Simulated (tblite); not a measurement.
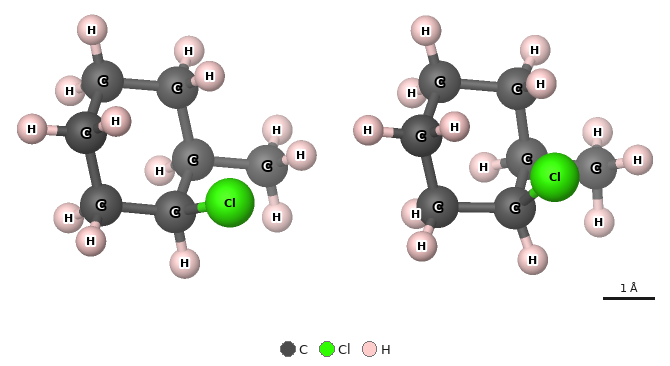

Two geometries of C7H13Cl, drawn at one scale. One is the start of a relaxation, the other its converged end. The picture is a ball-and-stick view, seen at a tilt.

Method: GFN2-xTB geometry optimisation, gas phase in tblite. 

Which one is relaxed?

The left one is the relaxed one. The Cl atom moves most after the best rigid fit: 0.58 Å. By element the largest moves are Cl 0.58 Å, H 0.40 Å, C 0.19 Å. Some distances before and after: C–H 1.120 → 1.088 Å, C–C 1.505 → 1.529 Å, C–C 1.540 → 1.526 Å, C–H 1.107 → 1.098 Å. Among the angles between lasting bonds that change: C–C–C 104.5° → 111.6°, C–C–C 104.8° → 110.8°, C–C–C 105.6° → 111.4°. Among other motions, torsion angles change about C–C by about 20°. After 53 geometry steps the energy has fallen by 0.838 eV. The run took 0.43 s on 1 thread of Arm Neoverse V1, on a shared host.
